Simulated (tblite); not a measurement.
# One shape, several levels: CH5OSn (SMILES [CH3][SnH][OH])

Aim: a comparison of 3 runs (GFN2-xTB, IPEA1-xTB, GFN1-xTB) of CH5OSn. 

The calculation is run with tblite 0.8.0.

18 further runs of the same task are left out: 18 set aside as unsound or not needed.

### 1 The structure to begin with

The species is CH5OSn (8 atoms), meant as a doublet with charge 0. As SMILES, `[CH3][SnH][OH]`. One bond was lengthened or shortened from a relaxed shape.

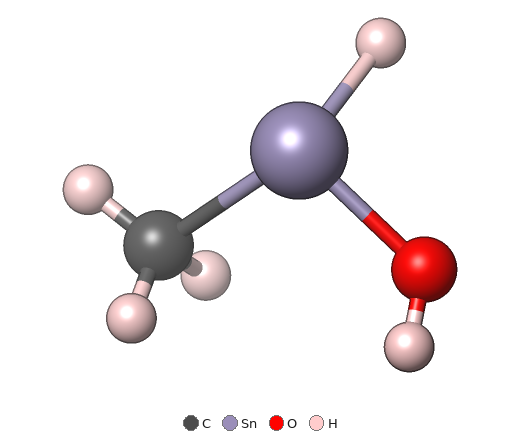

The structure, seen from a chosen angle (carbon dark grey, tin purple, oxygen red, hydrogen pink).

### 2 Energy and forces at GFN2-xTB (run 1)

The input, run.py:

```python
"""GFN2-xTB energy and gradient with ASE"""
import json
import numpy as np
from ase import Atoms
from ase.units import Bohr
from tblite.ase import TBLite
from ase.units import Debye

system = Atoms(["C", "Sn", "O", "H", "H", "H", "H", "H"], positions=Bohr * np.array([
    [-1.535110, 1.987797, 0.095622],
    [2.516350, 0.295812, 0.731364],
    [1.664405, -3.440932, 1.157988],
    [-1.420347, 3.968551, -0.397804],
    [-2.616732, 1.725314, 1.817673],
    [-2.451069, 0.730965, -1.672294],
    [4.361837, -0.127902, -2.337948],
    [0.317162, -3.991825, 2.219882],
]))
start = system.get_positions()

system.calc = TBLite(
    method="GFN2-xTB",
    multiplicity=2,
    accuracy=0.1,
    spin_polarization=1.0,
)
print(f"Energy: {system.get_potential_energy():.6f} eV")
print(f"Dipole: {np.linalg.norm(system.get_dipole_moment()) / Debye:.4f} D")
print("Charges:", np.round(system.get_charges(), 4))
print("Forces (eV/angstrom):")
for a, F in zip(system, system.get_forces()):
    print(f"{a.symbol:<2} {F[0]:11.6f} {F[1]:11.6f} {F[2]:11.6f}")
json.dump(dict(energy=system.get_potential_energy(), forces=system.get_forces().tolist(), dipole=system.get_dipole_moment().tolist(), charges=system.get_charges().tolist(),
               symbols=system.get_chemical_symbols(), start=start.tolist(), final=system.positions.tolist()), open("results.json", "w"))
```

Launch:

```console
$ python run.py
```

Standard output:

```text
------------------------------------------------------------
  cycle        total energy    energy error   density error
------------------------------------------------------------
      1     -10.64722372202  -1.0707830E+01   2.7436423E-01
      2     -10.66728987697  -2.0066155E-02   2.5803907E-01
      3     -10.78711287369  -1.1982300E-01   1.1158736E-01
      4     -10.79125404080  -4.1411671E-03   9.9836916E-02
      5     -10.80577019699  -1.4516156E-02   5.1833626E-02
      6     -10.80802824825  -2.2580513E-03   2.6367122E-02
      7     -10.80780057929   2.2766896E-04   2.3581551E-02
      8     -10.80874355655  -9.4297726E-04   8.1282592E-03
      9     -10.80877817514  -3.4618584E-05   4.1156790E-03
     10     -10.80883606656  -5.7891426E-05   6.1370506E-04
     11     -10.80883628597  -2.1940673E-07   3.4875080E-04
     12     -10.80883640613  -1.2015775E-07   8.5245176E-05
     13     -10.80883641288  -6.7495396E-09   1.5107367E-05
     14     -10.80883641308  -1.9984725E-10   4.4348668E-06
     15     -10.80883641310  -2.5167424E-11   3.3438253E-06
     16     -10.80883641310   7.9580786E-13   2.9087617E-06
     17     -10.80883641312  -2.0053292E-11   5.6194708E-07
------------------------------------------------------------

 total:                                   0.006 sec
Energy: -294.123420 eV
Dipole: 3.9337 D
Charges: [-0.1581  0.345  -0.5438  0.0491  0.0569  0.0407 -0.0722  0.2823]
Forces (eV/angstrom):
C    -0.961554   -1.506595   -2.012084
Sn   -0.125933    0.015197    0.061644
O     0.030019    0.004176    0.013863
H    -0.082965   -0.090569   -0.140733
H    -0.089275   -0.090007   -0.149532
H     1.144814    1.711573    2.363846
H     0.109056   -0.031882   -0.129148
H    -0.024163   -0.011893   -0.007858
```

Wall time 0.21 s (1 thread of Intel Xeon at 2.70GHz, shared host).

### 3 Energy and gradient at IPEA1-xTB (run 2)

The input, input.xyz:

```xyz
8

C     -0.812345     1.051897     0.050601
Sn     1.331595     0.156537     0.387021
O      0.880765    -1.820863     0.612781
H     -0.751615     2.100067    -0.210509
H     -1.384715     0.912997     0.961871
H     -1.297050     0.386810    -0.884940
H      2.308185    -0.067683    -1.237189
H      0.167835    -2.112383     1.174711
```

The input, job.py:

```python
import json
import numpy as np
from ase.io import read
from tblite.ase import TBLite
from ase.units import Hartree
from ase.units import Debye

mol = read("input.xyz")
start = mol.get_positions()

mol.calc = TBLite(
    method="IPEA1-xTB",
    charge=0,
    multiplicity=2,
    accuracy=0.1,
    spin_polarization=1.0,
)
print(f"Energy: {mol.get_potential_energy() / Hartree:.6f} Eh")
print(f"Dipole: {np.linalg.norm(mol.get_dipole_moment()) / Debye:.4f} D")
for a, q in zip(mol, mol.get_charges()):
    print(f"{a.symbol}{a.index + 1} {q:+.4f}")
print("Forces (eV/angstrom):")
for a, F in zip(mol, mol.get_forces()):
    print(f"{a.symbol:<2} {F[0]:11.6f} {F[1]:11.6f} {F[2]:11.6f}")
json.dump(dict(energy=mol.get_potential_energy(), forces=mol.get_forces().tolist(), dipole=mol.get_dipole_moment().tolist(), charges=mol.get_charges().tolist(),
               symbols=mol.get_chemical_symbols(), start=start.tolist(), final=mol.positions.tolist()), open("results.json", "w"))
```

Launch:

```console
$ python job.py
```

Standard output:

```text
------------------------------------------------------------
  cycle        total energy    energy error   density error
------------------------------------------------------------
      1     -12.04891138645  -1.2135840E+01   3.2080246E-01
      2     -12.16751083422  -1.1859945E-01   1.6781132E-01
      3     -12.20577401575  -3.8263182E-02   1.4976273E-01
      4     -12.28948817270  -8.3714157E-02   2.2102249E-02
      5     -12.28934951996   1.3865274E-04   1.6291706E-02
      6     -12.29073642269  -1.3869027E-03   6.7293517E-03
      7     -12.29091403123  -1.7760855E-04   1.9071589E-03
      8     -12.29091798576  -3.9545279E-06   8.7055161E-04
      9     -12.29091899758  -1.0118191E-06   3.9414960E-04
     10     -12.29091940895  -4.1137667E-07   1.0078219E-04
     11     -12.29091942492  -1.5963211E-08   6.9532269E-05
     12     -12.29091944854  -2.3623505E-08   2.3172401E-05
     13     -12.29091945227  -3.7248000E-09   2.0237396E-06
     14     -12.29091945220   6.8428818E-11   3.4780971E-06
     15     -12.29091945228  -7.7694295E-11   4.8232057E-07
------------------------------------------------------------

 total:                                   0.007 sec
Energy: -12.290919 Eh
Dipole: 3.7194 D
C1 -0.0725
Sn2 +0.1426
O3 -0.3767
H4 +0.0458
H5 +0.0447
H6 +0.0495
H7 -0.0368
H8 +0.2036
Forces (eV/angstrom):
C    -0.375282   -2.712326   -2.905364
Sn    0.111682   -0.038153   -1.788343
O     0.174457    0.294365   -0.304373
H    -0.112665    0.034005   -0.192872
H    -0.102824   -0.132174   -0.120735
H     1.652736    2.379000    3.313901
H    -1.227803    0.204681    1.827368
H    -0.120301   -0.029397    0.170418
```

Wall time 0.87 s (1 thread of Intel Xeon at 2.70GHz, shared host).

### 4 Energy and gradient at GFN1-xTB (run 3)

The input, calc.py:

```python
# GFN1-xTB energy and gradient
import json
import numpy as np
from tblite.interface import Calculator

symbols = ["C", "Sn", "O", "H", "H", "H", "H", "H"]
numbers = np.array([6, 50, 8, 1, 1, 1, 1, 1])
positions = np.array([
    [-0.812345, 1.051897, 0.050601],
    [1.331595, 0.156537, 0.387021],
    [0.880765, -1.820863, 0.612781],
    [-0.751615, 2.100067, -0.210509],
    [-1.384715, 0.912997, 0.961871],
    [-1.297050, 0.386810, -0.884940],
    [2.308185, -0.067683, -1.237189],
    [0.167835, -2.112383, 1.174711],
]) / 0.5291772

xtb = Calculator("GFN1-xTB", numbers, positions, charge=0, uhf=1)
xtb.set("accuracy", 0.1)
res = xtb.singlepoint()

print(f"total energy: {res.get('energy') * 2625.4996:.8f} kJ/mol")
eps = np.atleast_2d(res.get("orbital-energies")) * 27.211386
occ = np.atleast_2d(res.get("orbital-occupations"))
filled = occ.sum(axis=0) if eps.shape[0] == 1 else occ[0]
homo = np.nonzero(filled > 0.5)[0].max()
print(f"HOMO {eps[0, homo]:.4f} eV")
if homo + 1 < eps.shape[1]:
    print(f"LUMO {eps[0, homo + 1]:.4f} eV, gap {eps[0, homo + 1] - eps[0, homo]:.4f} eV")
mu = res.get("dipole") * 2.541746
print(f"|mu|: {np.linalg.norm(mu):.4f} D, components " + " ".join(f"{c:.4f}" for c in mu))
q = res.get("charges")
g = res.get("gradient")
print("atom     charge      dE/dx        dE/dy        dE/dz   (Eh/bohr)")
for i, s in enumerate(symbols):
    print(f"{s:<2}{i + 1:<3} {q[i]:9.4f} {g[i, 0]:12.7f} {g[i, 1]:12.7f} {g[i, 2]:12.7f}")
print(f"gradient norm {np.linalg.norm(g):.6f} Eh/bohr")
out = {k: np.asarray(res.get(k)).tolist() for k in ("energy", "gradient", "charges", "dipole", "orbital-energies", "orbital-occupations")}
out.update(symbols=symbols, positions=(positions * 0.529177210903).tolist())
json.dump(out, open("results.json", "w"))
```

Launch:

```console
$ python calc.py
```

Standard output:

```text
------------------------------------------------------------
  cycle        total energy    energy error   density error
------------------------------------------------------------
      1     -11.80849923741  -1.1869472E+01   5.3772123E-01
      2     -11.93736130472  -1.2886207E-01   2.6201982E-01
      3     -11.93833208494  -9.7078023E-04   8.0648448E-02
      4     -11.93971430410  -1.3822192E-03   4.4347559E-02
      5     -11.94091301229  -1.1987082E-03   5.5261524E-03
      6     -11.94092878660  -1.5774314E-05   4.0404534E-03
      7     -11.94096115380  -3.2367196E-05   6.5602354E-04
      8     -11.94096233708  -1.1832754E-06   4.9233743E-05
      9     -11.94096232523   1.1842840E-08   7.2736869E-05
     10     -11.94096233905  -1.3814953E-08   3.9064994E-06
     11     -11.94096233903   1.6809665E-11   2.8573505E-06
     12     -11.94096233905  -2.0653701E-11   1.1127707E-07
------------------------------------------------------------

 total:                                   0.004 sec
total energy: -31350.99184480 kJ/mol
HOMO -10.3988 eV
LUMO -5.5260 eV, gap 4.8728 eV
|mu|: 4.2139 D, components -1.4238 3.5077 1.8507
atom     charge      dE/dx        dE/dy        dE/dz   (Eh/bohr)
C 1     -0.1293    0.0211395    0.0356409    0.0445119
Sn2      0.3702   -0.0041586    0.0027177    0.0128683
O 3     -0.6219    0.0029094   -0.0095434   -0.0001565
H 4      0.0316   -0.0011342    0.0022801    0.0017724
H 5      0.0338   -0.0007809    0.0016439    0.0040843
H 6      0.0359   -0.0257359   -0.0359305   -0.0505305
H 7     -0.0445    0.0110204   -0.0000149   -0.0145972
H 8      0.3243   -0.0032597    0.0032063    0.0020474
gradient norm 0.094256 Eh/bohr
```

Wall time 0.19 s (1 thread of Intel Xeon at 2.70GHz, shared host).

### 5 All runs side by side

```
run      level  spin polarization  energy (Eh)  dipole moment (D)  largest force (eV/Å)  wall time
  1   GFN2-xTB                  1   -10.808836               3.93                 3.135     0.21 s
  2  IPEA1-xTB                  1   -12.290919               3.72                 4.401     0.87 s
  3   GFN1-xTB                  –   -11.940962               4.21                 3.452     0.19 s
```

### 6 What came out

| quantity | value |
| --- | --- |
| run 3: total energy | -11.94096 Eh |
| run 3: dipole moment | 4.21 D |
| run 3: HOMO energy (as the program lists it) | -10.40 eV |
| run 3: LUMO energy (as the program lists it) | -5.53 eV |
| run 3: largest force on an atom | 3.452 eV/Å |

The dipole moment (its size) runs from 3.72 D (IPEA1-xTB) to 4.21 D (GFN1-xTB). Force-field and semi-empirical energies have zeros of their own, so their totals don't compare. All runs together took 1.3 s, the longest 0.87 s.
